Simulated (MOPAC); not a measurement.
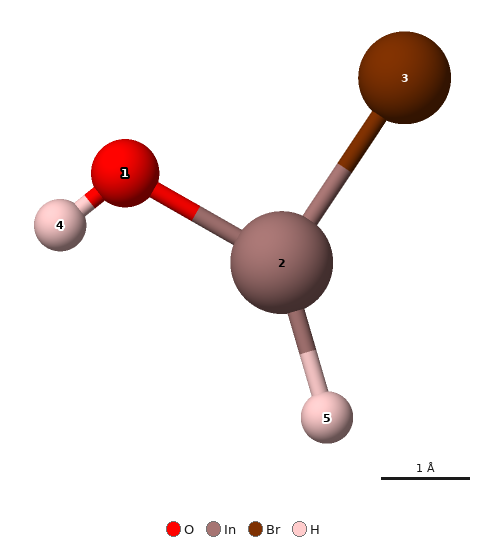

Fig. 1: The input geometry (ball-and-stick view, seen on its broad side; atoms are numbered from 1 in the order of the input). Sticks mark near contacts. Bond lengths as drawn: Br–In 2.54 Å, H–In 1.85 Å, H–O 0.95 Å and In–O 2.07 Å.

**InH2BrO: frequency calculation (part 1 of 2)**

The run: frequency calculation of InH2BrO, SMILES [OH][InH][Br]. Method and program: PM6, closed shell, COSMO solvent acetonitrile (MOPAC 23.2.5).

The geometry was optimised with PM6.

### Input (job.mop)
```
pm6 eps=35.7 thermo force precise aux(precision=6) t=10m threads=1
job BrH2InO
[OH][InH][Br]
O     -1.227442 1    -0.732659 1    -0.340506 1
In     0.496175 1     0.316619 1     0.105148 1
Br     1.660984 1    -1.696258 1     1.138715 1
H     -1.883097 1    -0.174152 1    -0.750690 1
H      1.084032 1     2.059503 1    -0.097959 1
```

Machine: 1 thread of Intel Xeon (Granite Rapids), 64 GiB of memory available, shared host.

Run as:
```bash
mopac job.mop
```

### Output
```
MOPAC v23.2.5
PM6 CALCULATION RESULTS

 *  PM6        - The PM6 Hamiltonian to be used
 *  EPS=35.7   - USE COSMO IMPLICIT SOLVATION MODEL
 *  PRECISE    - TIGHTER CRITERIA TO BE USED
 *  FORCE      - FORCE CALCULATION SPECIFIED
 *  THREADS=1  - MULTI-THREADING NOT USED
 *  AUX        - OUTPUT AUXILIARY INFORMATION
 *  THERMO     - THERMODYNAMIC QUANTITIES TO BE CALCULATED
pm6 eps=35.7 thermo force precise aux(precision=6) t=10m threads=1
 job BrH2InO
 [OH][InH][Br]
   ATOM   CHEMICAL          X               Y               Z
  NUMBER   SYMBOL      (ANGSTROMS)     (ANGSTROMS)     (ANGSTROMS)

     1       O         -1.22744200  *  -0.73265900  *  -0.34050600  *
     2      In          0.49617500  *   0.31661900  *   0.10514800  *
     3      Br          1.66098400  *  -1.69625800  *   1.13871500  *
     4       H         -1.88309700  *  -0.17415200  *  -0.75069000  *
     5       H          1.08403200  *   2.05950300  *  -0.09795900  *

          CARTESIAN COORDINATES

    NO.       ATOM           X           Y           Z

     1         O         -1.2274     -0.7327     -0.3405
     2        In          0.4962      0.3166      0.1051
     3        Br          1.6610     -1.6963      1.1387
     4         H         -1.8831     -0.1742     -0.7507
     5         H          1.0840      2.0595     -0.0980

           Empirical Formula: H2 O In Br  =     5 atoms

      MOLECULAR POINT GROUP   :   Cs

      RHF CALCULATION, NO. OF DOUBLY OCCUPIED LEVELS = 9

          HEAT OF FORMATION =     -55.336286 KCALS/MOLE

          CARTESIAN COORDINATE DERIVATIVES

   NUMBER  ATOM         X            Y            Z

     1       O     -0.674087    -0.130393     0.096994
     2      In     -0.069232     0.218356     0.247161
     3      Br      0.413641     0.075750    -0.067517
     4       H      0.222989    -0.015827    -0.034466
     5       H      0.106689    -0.147887    -0.242172

 DIPOLE           X         Y         Z       TOTAL
 POINT-CHG.     5.445    -8.590    -0.044    10.171
 HYBRID        -1.811     1.360     0.009     2.265
 SUM            3.634    -7.230    -0.035     8.092

          GRADIENT NORM =   0.95855

          MOLECULAR WEIGHT =  212.74

          ROTATIONAL CONSTANTS IN CM(-1)

          A =    0.25901662   B =    0.04963823   C =    0.04165545

           PRINCIPAL MOMENTS OF INERTIA IN UNITS OF 10**(-40)*GRAM-CM**2

          A =      108.0732   B =      563.9353   C =      672.0069

          ORIENTATION OF MOLECULE IN FORCE CALCULATION

    NO.       ATOM         X         Y         Z

     1          O      -1.9707   -0.9434    0.0001
     2         In       0.0958   -0.9434    0.0001
     3         Br       0.2682    1.5957    0.0001
     4          H      -2.3224   -1.8300   -0.0151
     5          H       1.4273   -2.2285   -0.0156

    FIRST DERIVATIVES WILL BE USED IN THE CALCULATION OF SECOND DERIVATIVES

          ESTIMATED TIME TO COMPLETE CALCULATION =        0.23 SECONDS

    FOR POINT-GROUP Cs   THERE ARE   2 UNIQUE SYMMETRY FUNCTIONS.

 STEP:   1 TIME =     0.01 SECS, INTEGRAL =      0.01 TIME LEFT:    599.99
 STEP:   2 TIME =     0.01 SECS, INTEGRAL =      0.02 TIME LEFT:    599.98
 STEP:   3 TIME =     0.01 SECS, INTEGRAL =      0.03 TIME LEFT:    599.97
 STEP:   4 TIME =     0.01 SECS, INTEGRAL =      0.04 TIME LEFT:    599.96
 STEP:   5 TIME =     0.01 SECS, INTEGRAL =      0.05 TIME LEFT:    599.95
 STEP:   6 TIME =     0.01 SECS, INTEGRAL =      0.06 TIME LEFT:    599.94
 STEP:   7 TIME =     0.01 SECS, INTEGRAL =      0.07 TIME LEFT:    599.93
 STEP:   8 TIME =     0.01 SECS, INTEGRAL =      0.07 TIME LEFT:    599.92
 STEP:   9 TIME =     0.01 SECS, INTEGRAL =      0.09 TIME LEFT:    599.91
 STEP:  10 TIME =     0.01 SECS, INTEGRAL =      0.09 TIME LEFT:    599.90
 STEP:  11 TIME =     0.01 SECS, INTEGRAL =      0.11 TIME LEFT:    599.89
 STEP:  12 TIME =     0.01 SECS, INTEGRAL =      0.11 TIME LEFT:    599.88
 STEP:  13 TIME =     0.01 SECS, INTEGRAL =      0.12 TIME LEFT:    599.87
 STEP:  14 TIME =     0.01 SECS, INTEGRAL =      0.13 TIME LEFT:    599.86
 STEP:  15 TIME =     0.01 SECS, INTEGRAL =      0.14 TIME LEFT:    599.85

(To convert to Hartree/Bohr^2, multiply by (10^(-21) x N x a0^2)/(4.184 x 627.51) =  0.0642)

           FORCE MATRIX IN MILLIDYNES/ANGSTROM

                  O  1      In  2      Br  3       H  4       H  5
 ------------------------------------------------------------------
     O    1   5.311818
    In    2   3.596554   7.515793
    Br    3   0.171222   1.934043   2.035040
     H    4   3.029260   0.562363   0.049662   3.355323
     H    5   0.076918   3.666459   0.092820   0.030896   3.565889

          HEAT OF FORMATION =     -55.336286 KCALS/MOLE

          ZERO POINT ENERGY      11.134 KCAL/MOL

           NORMAL COORDINATE ANALYSIS (Total motion = 1 Angstrom)

   Root No.       1         2         3         4         5         6         7         8

                 1 A'      1 A"      2 A'      2 A"      3 A'      4 A'      5 A'      6 A'

                  88.7     201.6     265.7     347.6     392.5     671.2     935.5    2423.3

           1    0.0372    0.0000   -0.0098   -0.0000   -0.0006    0.5743   -0.0115   -0.0228
           2    0.3246    0.0000   -0.0389   -0.0000    0.0233   -0.0083    0.0559   -0.0428
           3   -0.0001   -0.0596    0.0001    0.0414    0.0002    0.0000    0.0004    0.0002
           4    0.0387    0.0000   -0.0229    0.0000   -0.0075   -0.0801   -0.0054   -0.0011
           5   -0.0346    0.0000   -0.2655    0.0000   -0.0041    0.0009   -0.0037    0.0002
           6    0.0000   -0.0028   -0.0000   -0.0173   -0.0000    0.0000   -0.0001    0.0000
           7   -0.0607   -0.0000    0.0336   -0.0000    0.0035   -0.0008   -0.0005    0.0000
           8   -0.0187   -0.0000    0.3904   -0.0000   -0.0074   -0.0019   -0.0009    0.0001
           9   -0.0000    0.0042    0.0000    0.0056   -0.0001   -0.0000    0.0000   -0.0000
          10   -0.1371   -0.0000   -0.0916    0.0000   -0.0385    0.1686    0.8203    0.4028
          11    0.3961   -0.0002   -0.0203    0.0000    0.0339    0.1808   -0.4069    0.7307
          12   -0.0001    0.8683    0.0001   -0.0313    0.0003    0.0001    0.0003    0.0004
          13   -0.0488    0.0000    0.1992   -0.0000    0.6315   -0.0963    0.0132    0.0874
          14   -0.1300   -0.0000   -0.0591   -0.0002    0.6533    0.0005    0.0145   -0.0761
          15    0.0001    0.0650    0.0001    0.9043    0.0000    0.0000   -0.0004   -0.0001

   Root No.       9

                 7 A'

                2462.2

           1    0.0041
           2    0.0054
           3    0.0003
           4   -0.0056
           5    0.0056
           6   -0.0001
           7    0.0000
           8   -0.0002
           9    0.0001
          10   -0.0556
          11   -0.1011
          12    0.0002
          13    0.6229
          14   -0.6068
          15   -0.0005

           MASS-WEIGHTED COORDINATE ANALYSIS (NORMAL COORDINATES)

   Root No.       1         2         3         4         5         6         7         8

                 1 A'      1 A"      2 A'      2 A"      3 A'      4 A'      5 A'      6 A'

                  88.7     201.6     265.7     347.6     392.5     671.2     935.5    2423.3

           1    0.0934    0.0000   -0.0086   -0.0000   -0.0026    0.9312   -0.0485   -0.1050
           2    0.8154    0.0001   -0.0344   -0.0000    0.1007   -0.0134    0.2355   -0.1972
           3   -0.0002   -0.2627    0.0000    0.1754    0.0010    0.0000    0.0015    0.0008
           4    0.2604    0.0000   -0.0543    0.0000   -0.0873   -0.3479   -0.0605   -0.0142
           5   -0.2325    0.0000   -0.6284    0.0000   -0.0477    0.0038   -0.0421    0.0021
           6    0.0002   -0.0335   -0.0000   -0.1971   -0.0000    0.0000   -0.0008    0.0001
           7   -0.3407   -0.0000    0.0663   -0.0000    0.0335   -0.0030   -0.0047    0.0003
           8   -0.1050   -0.0000    0.7707   -0.0000   -0.0716   -0.0068   -0.0084    0.0006
           9   -0.0001    0.0418    0.0000    0.0534   -0.0005   -0.0000    0.0003   -0.0005
          10   -0.0864   -0.0000   -0.0203    0.0000   -0.0418    0.0686    0.8668    0.4661
          11    0.2497   -0.0002   -0.0045    0.0000    0.0367    0.0736   -0.4299    0.8454
          12   -0.0001    0.9607    0.0000   -0.0333    0.0003    0.0000    0.0003    0.0005
          13   -0.0308    0.0000    0.0442   -0.0000    0.6848   -0.0392    0.0139    0.1012
          14   -0.0819   -0.0000   -0.0131   -0.0002    0.7083    0.0002    0.0154   -0.0880
          15    0.0001    0.0720    0.0000    0.9625    0.0000    0.0000   -0.0004   -0.0001

   Root No.       9

                 7 A'

                2462.2

           1    0.0185
           2    0.0246
           3    0.0012
           4   -0.0674
           5    0.0681
           6   -0.0009
           7    0.0003
           8   -0.0025
           9    0.0005
          10   -0.0631
          11   -0.1147
          12    0.0003
          13    0.7065
          14   -0.6882
          15   -0.0006

          DESCRIPTION OF VIBRATIONS

 VIBRATION          1    1A'         ATOM PAIR     ENERGY CONTRIBUTION    RADIAL
 FREQUENCY            88.67         In2 -- H 4         +47.3% (526.4%)      7.2%
 TRANSITION DIPOLE   1.1222         O 1 -- In2         +46.9% (523.8%)      2.5%
 TRAVEL (Ang.)       0.2723         In2 -- Br3          +2.4% (118.1%)      2.0%
 REDUCED MASS       10.2593         O 1 -- H 4          +2.1% (110.3%)     99.5%
 EFFECTIVE MASS    361.3087
 FORCE CONSTANT      0.0475

 VIBRATION          2    1A"         ATOM PAIR     ENERGY CONTRIBUTION    RADIAL
 FREQUENCY           201.57         O 1 -- H 4         +53.6% (100.1%)      0.0%
 TRANSITION DIPOLE   1.0570         In2 -- H 4         +45.0% ( 91.7%)      0.0%
 TRAVEL (Ang.)       0.5981         In2 -- H 5          +0.9% ( 13.1%)      0.0%
 REDUCED MASS        0.9352         O 1 -- In2          +0.6% ( 10.2%)      0.0%
 EFFECTIVE MASS      1.5816
 FORCE CONSTANT      0.0224

 VIBRATION          3    2A'         ATOM PAIR     ENERGY CONTRIBUTION    RADIAL
 FREQUENCY           265.69         In2 -- Br3         +58.6% (107.0%)    100.0%
 TRANSITION DIPOLE   5.6844         O 1 -- In2         +16.0% ( 55.8%)      0.6%
 TRAVEL (Ang.)       0.0737         In2 -- H 4         +15.5% ( 55.0%)     15.6%
 REDUCED MASS       46.7807         In2 -- H 5          +9.4% ( 42.9%)     32.7%
 EFFECTIVE MASS    106.8180
 FORCE CONSTANT      1.9457

 VIBRATION          4    2A"         ATOM PAIR     ENERGY CONTRIBUTION    RADIAL
 FREQUENCY           347.57         In2 -- H 5         +98.7% ( 96.8%)      0.0%
 TRANSITION DIPOLE   0.3055         O 1 -- In2          +0.6% (  7.3%)      0.0%
 TRAVEL (Ang.)       0.4290         O 1 -- H 4          +0.3% (  5.7%)      0.0%
 REDUCED MASS        1.0541         In2 -- H 4          +0.2% (  4.2%)      0.0%
 EFFECTIVE MASS      2.1970
 FORCE CONSTANT      0.0750

 VIBRATION          5    3A'         ATOM PAIR     ENERGY CONTRIBUTION    RADIAL
 FREQUENCY           392.52         In2 -- H 5         +94.6% ( 98.5%)      0.1%
 TRANSITION DIPOLE   0.5187         O 1 -- In2          +2.2% ( 15.1%)     24.6%
 TRAVEL (Ang.)       0.4218         In2 -- H 4          +2.0% ( 14.5%)     56.0%
 REDUCED MASS        0.9656         O 1 -- H 4          +0.8% (  8.8%)     97.1%
 EFFECTIVE MASS      1.8924
 FORCE CONSTANT      0.0877

 VIBRATION          6    4A'         ATOM PAIR     ENERGY CONTRIBUTION    RADIAL
 FREQUENCY           671.21         O 1 -- In2         +53.5% (105.2%)    100.0%
 TRANSITION DIPOLE   3.3192         O 1 -- H 4         +37.3% ( 87.8%)      7.5%
 TRAVEL (Ang.)       0.0856         In2 -- H 4          +7.3% ( 39.0%)     96.6%
 REDUCED MASS       13.7157         In2 -- Br3          +1.2% ( 15.4%)      0.1%
 EFFECTIVE MASS     24.6634
 FORCE CONSTANT      3.6407

 VIBRATION          7    5A'         ATOM PAIR     ENERGY CONTRIBUTION    RADIAL
 FREQUENCY           935.48         O 1 -- H 4         +51.9% ( 99.4%)      6.2%
 TRANSITION DIPOLE   0.8747         In2 -- H 4         +47.2% ( 94.9%)     53.8%
 TRAVEL (Ang.)       0.2769         O 1 -- In2          +0.9% ( 12.7%)      0.2%
 REDUCED MASS        0.9403
 EFFECTIVE MASS      1.6213
 FORCE CONSTANT      0.4848
```

Cost: the MOPAC run behind this (5 atoms in its input) took 0.18 s (wall time) on one thread of Intel Xeon 6975P-C (Granite Rapids). The machine was shared with other jobs.
